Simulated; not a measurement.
**CH3S: one change and its effect**

System: CH3S, charge +1.
Method of run 1: RKS PBE-D4/def2-SVP.

The geometry comes from this level: PBE0-D4/def2-TZVPP. Text and figures count atoms from 1; the logs count them from 0 in places.

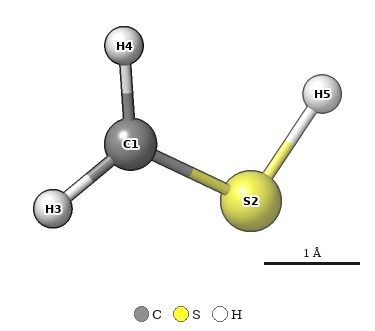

Figure 1. The structure (ball-and-stick view, seen at a tilt; atoms are numbered from 1 in the order of the input). Bond lengths as drawn: C–H 1.09 Å, C–S 1.61 Å and H–S 1.36 Å.

Input, run 1:
```yaml
crystal:
  periodic: [false, false, false]
  atoms:
    - { symbol: C, position_ang: [-1.06498287, 0.30879413, -0.13756978] }
    - { symbol: S, position_ang: [0.45628471, -0.17498728, 0.07115783] }
    - { symbol: H, position_ang: [-1.85190609, -0.42254761, 0.03295929] }
    - { symbol: H, position_ang: [-1.33443893, 1.31751579, -0.43635669] }
    - { symbol: H, position_ang: [1.08373318, 0.98858495, -0.22988065] }
total_charge: 1
basis:
  gaussian: { orbitals: def2-SVP }
hamiltonian:
  xc: pbe
  dispersion: d4
```

Command:
```bash
dft run input.yaml --threads 2 --pin off --max-ram 5120MiB --backend cpu --events-out ev --progress --plain --runs-dir out
```

Hardware: 2 threads of Intel Xeon (Sapphire Rapids), 64 GiB of memory available, shared host.

Output (run 1):
```
Engine: dft, x86_64-unknown-linux-gnu
Functional definition: PBE
  parameter kappa = 0.804
  parameter beta = 0.06672455060314922
  exchange = pbe_x(kappa = kappa, mu = beta*pi^2/3)
  correlation = pbe_c(beta = beta)
537 factors; their error is unknown
mean field evaluation 1: about -11888.9629 eV, gradient 7.0e1 eV
mean field evaluation 2: about -11864.9527 eV, gradient 1.0e2 eV
mean field evaluation 4: about -11901.4969 eV, gradient 7.7e0 eV
mean field evaluation 8: about -11901.6647 eV, gradient 1.1e-1 eV
mean field -11901.66476631 eV, -437.3781129236 hartree, gradient 9.6e-6 eV, S^2 0.000000; 0 other end points of the search recorded, 0 dependent functions left out
reference -11901.66478582 eV, -437.3781136408 hartree; 12, 12 occupied and 35, 35 virtual orbitals, 537 factors
Total energy: -11901.70875888 eV, -437.3797296211 hartree
```

The input of run 2 differs as follows (lines with − go, lines with + come):
```diff
-  xc: pbe
+  xc: pbe0
```

How does run 2 compare with run 1?

The total energies belong to different methods, so their difference says nothing on which is more stable or more accurate. The functional changes from PBE to PBE0.

Output (run 2):
```
Engine: dft, x86_64-unknown-linux-gnu
Functional definition: PBE0
  parameter a = 0.25
  parameter kappa = 0.804
  parameter beta = 0.06672455060314922
  exchange = (1 - a)*pbe_x(kappa = kappa, mu = beta*pi^2/3) + a*exact_x
  correlation = pbe_c(beta = beta)
462 factors; integrals over basis functions are off by at most 1.2e-3 eV
mean field evaluation 1: about -11895.9235 eV, gradient 5.1e1 eV
mean field evaluation 2: about -11889.0788 eV, gradient 6.6e1 eV
mean field evaluation 4: about -11902.6284 eV, gradient 2.9e0 eV
mean field evaluation 8: about -11902.6516 eV, gradient 2.5e-2 eV
mean field -11902.65157260 eV, -437.4143773860 hartree, gradient 4.2e-5 eV, S^2 0.000000; 0 other end points of the search recorded, 0 dependent functions left out
reference -11902.65158730 eV, -437.4143779263 hartree; 12, 12 occupied and 35, 35 virtual orbitals, 462 factors
Total energy: -11902.68757640 eV, -437.4157005011 hartree
```

The two runs side by side:

| quantity | run 1 | run 2 |
| --- | --- | --- |
| outcome | converged | converged |
| total energy (hartree) | −437.379730 | −437.415701 |
| basis functions | 47 | 47 |
